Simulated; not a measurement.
**Run report: Sb, single-point calculation**

The run: single-point calculation of Sb (slab, 4 atoms in the cell). Method and program: DFT, HSE06, plane waves, PAW (unnamed code).

The run did not end well. The geometry comes from this level: r2SCAN (a point of a series of strains). It belongs to a series of runs on one base structure; here: hydrostatic strain +2.5%. Figures and captions count atoms from 1; the log counts them from 0 in places.

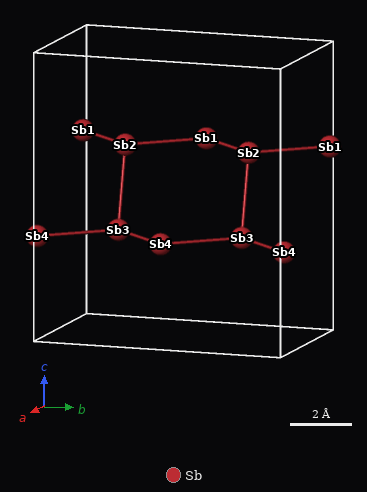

The structure as given in the input (ball-and-stick view of the 1 × 2 repeat of the cell, with the vacuum cut short, seen slightly off an axis; atoms are numbered from 1 in the order of the input). An atom can appear more than once, as a periodic image. Near neighbours in the periodic cell (some may lie outside the picture): Sb has 3 Sb at 2.85 to 2.91 Å.

Input file:
```yaml
crystal:
  lattice:
    - [5.2576507227, 0.0, 0.0]
    - [0.0, 4.3460783334, 0.0]
    - [0.0, 0.0, 29.021696242]
  atoms:
    - { symbol: Sb, position: [0.0658307549, 0.0, 0.374889033] }
    - { symbol: Sb, position: [0.4341692451, 0.5, 0.374889033] }
    - { symbol: Sb, position: [0.5658307549, 0.5, 0.2797935825] }
    - { symbol: Sb, position: [0.9341692451, 0.0, 0.2797935825] }
  periodic: [true, true, false]
kpoints:
  mp_grid: { grid: [4, 4, 1] }
  band_path:
    path:
      - [0.0, 0.0, 0.0]
      - [0.5, 0.0, 0.0]
      - [0.5, 0.5, 0.0]
      - [0.0, 0.5, 0.0]
      - [0.4, 0.0, 0.0]
      - [0.365885, 0.0, 0.0]
      - [0.36849, 0.0, 0.0]
    npoints: 1
hamiltonian:
  xc: hse06
scf:
  occupations: { method: fixed }
  n_extra_bands: 5
output:
  forces: true
  stress: true
  eigenvalues: true
```

Run on 4 threads of Arm Neoverse V1, 24 GiB of memory available, shared host.

Launched with:
```bash
dft run input.yaml --threads 4 --pin off --max-ram 5529MiB --backend cpu --events-out ev --progress --plain --runs-dir out
```

What the program printed:
```
Warning: output.stress: scf.convergence.dr2_threshold = 1e-7 eV (the SCF's general default) is looser than the 4e-10 eV advised for a printed stress (1e-10 eV for each atom of the cell: 4). What an SCF threshold leaves in a stress goes as its square root, and in the free energy as the threshold itself, and one threshold admits the most on a small cell: of the crystals measured, under no hybrid functional and no lock of the moments, on runs that ended without the residual-converged pass, on stresses that held no estimate of that error, the worst erred by over 100 MPa in a component at 1e-7 eV an atom and by under 5 at 1e-10. Set scf.convergence.dr2_threshold to 4e-10 eV or tighter. The threshold is an SCF's pass mark: one that does not reach it within its budget of iterations ends unconverged, or closes short of it on a stop that the run arms, and scf.convergence.dr2_threshold's page says what that costs each kind of run
Warning: output.stress: scf.exx.energy_threshold = 1e-6 eV is looser than the 4e-8 eV advised for a stress under a hybrid functional (1e-8 eV for each atom of the cell: 4). Every SCF of the exchange loop can meet its threshold on dr2 while the loop round them stops early: no threshold on dr2 bounds what that leaves in the stress. Set scf.exx.energy_threshold to 4e-8 eV or tighter. The threshold is the loop's pass mark: a loop that does not reach it within its budget of cycles ends unconverged, and scf.exx.energy_threshold's page has the law
scf.n_extra_bands = 5 over 30 filled bands (N_el = 60.0): the run solves 35 bands
Engine: dft, aarch64-unknown-linux-gnu
Pseudopotentials: kind: paw
Pseudopotential: Sb, paw, valence charge 15, recommended cutoff 420 eV (normal), Sb.paw
Functional definition: HSE06
  parameter a = 0.25
  parameter omega = 0.11/bohr
  exchange = pbe_x - a*pbe_x_sr(omega) + a*exact_x_sr(omega)
  correlation = pbe_c
davidson cushion auto → on  (no smearing: the cushion is to keep the highest requested band from converging to the state above it; pin scf.eigensolver.cushion to override)
Crystal: 4 atoms, lattice volume = 663.150 Å³
Basis set: ecut = 420 eV, 12947 PW (Γ), exchange–correlation on 72×60×400 points (8 copies of the dense FFT grid, shifted against one another)
Bands: 35, of which v1, the nominal top of the filled ones, is band 30 counted from 1 (29 counted from 0)
Symmetry: 8 space group operations
Space group: Pmna (ITA 53), of the structure as read, at distance tolerance 8.7e-5 Å
k-points: 9 of 16
Non-local potential: Sb, projectors of the file, l = 0: 2, l = 1: 2, l = 2: 2, l = 3: 2
PAW form: soft (Blöchl's): semilocal exchange-correlation on the pseudo side does not see the compensation charge
PAW frozen core: Sb, regenerated for the run's functional, and the local potential with it (the file was generated under x = pbe(κ = 0.804, μ = 0.2195149727645171), c = pbe(β = 0.06672455060314922))
PAW one-centre angular grid: Sb, 590 points (default); XC on 64 Gauss nodes
Initial density: superposition of atomic densities (neutral atoms: chi_scale 0, normalization atom), corrected by the library's trained network
Initial wavefunctions: pseudopotential atomic-orbital guess
Functional: x = pbe(κ = 0.804, μ = 0.2195149727645171), c = pbe(β = 0.06672455060314922), warm-up for x = pbe(κ = 0.804, μ = 0.2195149727645171) + 0.25 (exact − pbe) at short range (hse, ω = 0.20786987370883472 Å⁻¹), c = pbe(β = 0.06672455060314922); HSE06 as pw.x's `hse` composes it (authors' and Libxc's form: `xc: wpbeh`)
SCF iter   1: F=—  HF=-25937.555738 eV  |F-HF|=—  |Δ(HF+E_count)|=         —  Δρ=6.03e-4  dr2=7.68e-3  ethr=1.77e-3  ⟨swp⟩=7.7  Hψ=1323  notcnv=0
preconditioner: auto → none  [insulator: Δε(μ)=0.957 eV  Ē_g=7.071 eV  n_scr=64 (ndim 8)  ℏωp=6.4 eV  f_vac=0.752]
SCF iter   2: F=—  HF=-25937.558540 eV  |F-HF|=—  |Δ(HF+E_count)|=   2.80e-3  Δρ=3.45e-4  dr2=1.41e-3  ethr=1.28e-5  ⟨swp⟩=5.8  Hψ=1130  notcnv=0  defer=2
SCF iter   3: F=—  HF=-25937.559042 eV  |F-HF|=—  |Δ(HF+E_count)|=   5.01e-4  Δρ=1.82e-4  dr2=3.56e-4  ethr=2.35e-6  ⟨swp⟩=4.1  Hψ=901  notcnv=0  defer=1
SCF iter   4: F=-25937.559397 eV  HF=-25937.559372 eV  |F-HF|=2.52e-5  |Δ(HF+E_count)|=   3.30e-4  Δρ=5.39e-5  dr2=4.12e-5  ethr=5.93e-7  ⟨swp⟩=4.3  Hψ=861  notcnv=0  defer=1
SCF 1 stopped early in 4 iterations: F = -25937.559397 eV  dr2 = 4.12e-5
  greatest PAW one-centre occupation: 0.996 electrons in one spin orbital (limit 2), on the Sb atom at site 3 (counted from 0), in its partial waves of l = 2
Initial density: handed on by an earlier stage of this run
Initial wavefunctions: those handed on with the density
Functional: x = pbe(κ = 0.804, μ = 0.2195149727645171) + 0.25 (exact − pbe) at short range (hse, ω = 0.20786987370883472 Å⁻¹), c = pbe(β = 0.06672455060314922); HSE06 as pw.x's `hse` composes it (authors' and Libxc's form: `xc: wpbeh`)
Exchange kernel: α = 0.2500, screened, ω = 0.2079 Å⁻¹, Wigner–Seitz truncation, v(0) = 1044.5460 eV·Å³, q-mesh 4×4×1, nearest image of the exchange supercell L = 17.38 Å, pair-density grid 36×30×200, without the augmentation charges, whose exchange is taken in its separable form by FFT convolution over the k-point mesh (the finest that the files' search goes to), smooth part of the exact exchange by density-matrix convolution
Frozen-core exchange: fock
SCF iter   1: F=—  HF=-25954.543620 eV  |F-HF|=—  |Δ(HF+E_count)|=         —  Δρ=2.00e-3  dr2=1.60e-2  ethr=6.86e-7  ⟨swp⟩=10.1  Hψ=1681  notcnv=0
preconditioner: auto → none  [insulator: Δε(μ)=1.411 eV  Ē_g=8.061 eV  n_scr=64 (ndim 8)  ℏωp=6.4 eV  f_vac=0.752]
SCF iter   2: F=—  HF=-25954.540015 eV  |F-HF|=—  |Δ(HF+E_count)|=   3.60e-3  Δρ=8.37e-4  dr2=3.86e-3  ethr=6.86e-7  ⟨swp⟩=4.9  Hψ=1340  notcnv=0  defer=1
SCF iter   3: F=—  HF=-25954.552032 eV  |F-HF|=—  |Δ(HF+E_count)|=   1.20e-2  Δρ=5.25e-4  dr2=1.93e-3  ethr=6.86e-7  ⟨swp⟩=5.3  Hψ=1360  notcnv=0
SCF iter   4: F=—  HF=-25954.551573 eV  |F-HF|=—  |Δ(HF+E_count)|=   4.60e-4  Δρ=7.41e-5  dr2=1.21e-4  ethr=6.86e-7  ⟨swp⟩=4.2  Hψ=1097  notcnv=0
SCF iter   5: F=—  HF=-25954.551893 eV  |F-HF|=—  |Δ(HF+E_count)|=   3.21e-4  Δρ=7.65e-5  dr2=5.28e-5  ethr=1.19e-7  ⟨swp⟩=4.6  Hψ=1099  notcnv=0
iter 6 solved again at ethr=2.33e-9 eV; its pass at ethr=8.11e-8 eV (dr2=1.40e-6 eV) is discarded
SCF iter   6: F=-25954.551882 eV  HF=-25954.551882 eV  |F-HF|=2.75e-7  |Δ(HF+E_count)|=   1.13e-5  Δρ=1.44e-5  dr2=3.88e-6  ethr=2.33e-9  ⟨swp⟩=4.0  Hψ=1603  notcnv=0
SCF 2 stopped early in 6 iterations: F = -25954.551882 eV  dr2 = 3.88e-6
  Residual-converged pass: ⟨swp⟩=4.8  Hψ=995  notcnv=0  max |occ|·‖R‖ = 6.4e-6 eV (tolerance 6.7e-6 eV)  dr2=3.86e-6  dr2_onsite=8.42e-8  max |Δocc| = 0.0e0
hybrid outer 1: dexx = +1.404e-2 eV, tail = 1.26e-4 eV
Exchange kernel: α = 0.2500, screened, ω = 0.2079 Å⁻¹, Wigner–Seitz truncation, v(0) = 1044.5460 eV·Å³, q-mesh 4×4×1, nearest image of the exchange supercell L = 17.38 Å, pair-density grid 36×30×200, without the augmentation charges, whose exchange is taken in its separable form by FFT convolution over the k-point mesh (the finest that the files' search goes to), smooth part of the exact exchange by density-matrix convolution
Frozen-core exchange: fock
SCF iter   1: F=—  HF=-25954.551432 eV  |F-HF|=—  |Δ(HF+E_count)|=         —  Δρ=1.52e-5  dr2=2.64e-6  ethr=1.05e-6  ⟨swp⟩=3.1  Hψ=723  notcnv=0
preconditioner: auto → none  [insulator: Δε(μ)=1.444 eV  Ē_g=8.080 eV  n_scr=64 (ndim 8)  ℏωp=6.4 eV  f_vac=0.753]
SCF iter   2: F=—  HF=-25954.551435 eV  |F-HF|=—  |Δ(HF+E_count)|=   3.00e-6  Δρ=1.26e-5  dr2=9.56e-7  ethr=4.02e-9  ⟨swp⟩=5.0  Hψ=1191  notcnv=0
SCF iter   3: F=—  HF=-25954.551435 eV  |F-HF|=—  |Δ(HF+E_count)|=   2.32e-7  Δρ=4.70e-6  dr2=1.17e-7  ethr=1.43e-9  ⟨swp⟩=3.1  Hψ=785  notcnv=0
SCF iter   4: F=—  HF=-25954.551435 eV  |F-HF|=—  |Δ(HF+E_count)|=   1.88e-7  Δρ=1.57e-6  dr2=1.63e-8  ethr=1.61e-10  ⟨swp⟩=4.7  Hψ=998  notcnv=0
SCF iter   5: F=-25954.551435 eV  HF=-25954.551435 eV  |F-HF|=4.00e-10  |Δ(HF+E_count)|=   2.05e-9  Δρ=5.88e-7  dr2=1.02e-9  ethr=2.47e-11  ⟨swp⟩=4.0  Hψ=819  notcnv=0
SCF 3 converged in 5 iterations: F = -25954.551435 eV  dr2 = 1.02e-9
  Residual-converged pass: ⟨swp⟩=4.9  Hψ=1068  notcnv=0  max |occ|·‖R‖ = 6.2e-7 eV (tolerance 6.3e-7 eV)  dr2=1.17e-9  dr2_onsite=1.14e-10  max |Δocc| = 0.0e0
hybrid outer 2: dexx = +1.723e-6 eV, tail = 2.31e-8 eV, Δε = 1.84e-3 eV (about 4.61e-5 eV left of the loop's levels), ΔF = 9.32e-3 eV/Å (tail 1.28e-3)
Exchange kernel: α = 0.2500, screened, ω = 0.2079 Å⁻¹, Wigner–Seitz truncation, v(0) = 1044.5460 eV·Å³, q-mesh 4×4×1, nearest image of the exchange supercell L = 17.38 Å, pair-density grid 36×30×200, without the augmentation charges, whose exchange is taken in its separable form by FFT convolution over the k-point mesh (the finest that the files' search goes to), smooth part of the exact exchange by density-matrix convolution
Frozen-core exchange: fock
SCF iter   1: F=—  HF=-25954.551435 eV  |F-HF|=—  |Δ(HF+E_count)|=         —  Δρ=7.57e-7  dr2=2.85e-9  ethr=1.93e-10  ⟨swp⟩=4.2  Hψ=793  notcnv=0
SCF iter   2: F=-25954.551435 eV  HF=-25954.551435 eV  |F-HF|=5.09e-11  |Δ(HF+E_count)|=  1.09e-10  Δρ=2.67e-7  dr2=2.61e-10  ethr=4.58e-12  ⟨swp⟩=4.7  Hψ=881  notcnv=0
SCF 4 converged in 2 iterations: F = -25954.551435 eV  dr2 = 2.61e-10
  Residual-converged pass: ⟨swp⟩=3.0  Hψ=763  notcnv=0  max |occ|·‖R‖ = 1.2e-6 eV (tolerance 1.2e-6 eV)  dr2=2.30e-10  dr2_onsite=2.05e-11  max |Δocc| = 0.0e0
  greatest PAW one-centre occupation: 0.996 electrons in one spin orbital (limit 2), on the Sb atom at site 2 (counted from 0), in its partial waves of l = 2
```

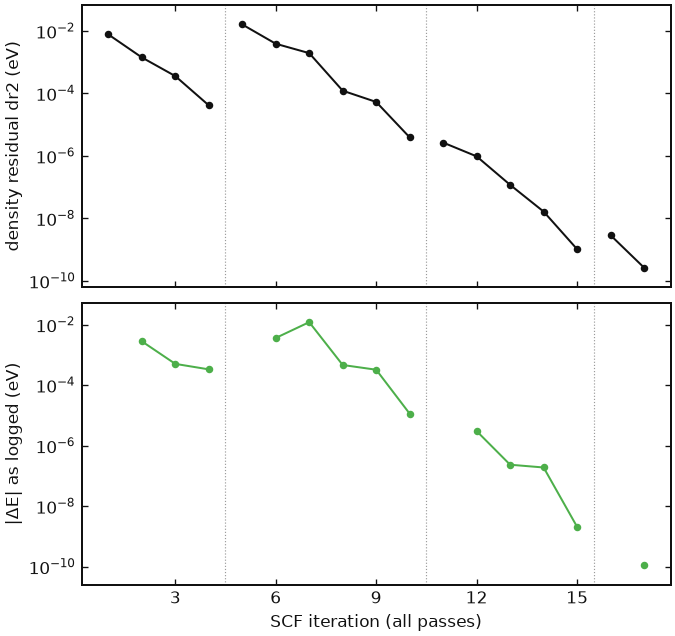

Convergence of the self-consistent field: density residual dr2 and size of the energy change against the SCF iteration. The run starts with a semilocal functional; after that each stretch between dotted lines is one SCF of the hybrid functional between two exact rebuilds of the exchange operator by the outer loop. Early passes are stopped at a loose threshold. The passes take 4, 6, 5 and 2 iterations.

```
hybrid outer 3: dexx = +6.398e-10 eV, tail = 5.83e-10 eV, Δε = 2.02e-5 eV (about 4.45e-6 eV left of the loop's levels), ΔF = 2.00e-4 eV/Å (tail 1.48e-4)
NSCF: frozen V_eff on 7 k-points
```

Outcome:

| quantity | value |
| --- | --- |
| outcome | stopped at the time limit |
| wall time | 7.7 min (CPU time 30 min) |
| peak memory | 4.1 GiB |

What went wrong:

The run was cut off by its time limit, so the output is incomplete. Warnings of the run: the exchange loop's threshold is looser than advised for the stress; the SCF threshold is looser than advised for the printed stress.
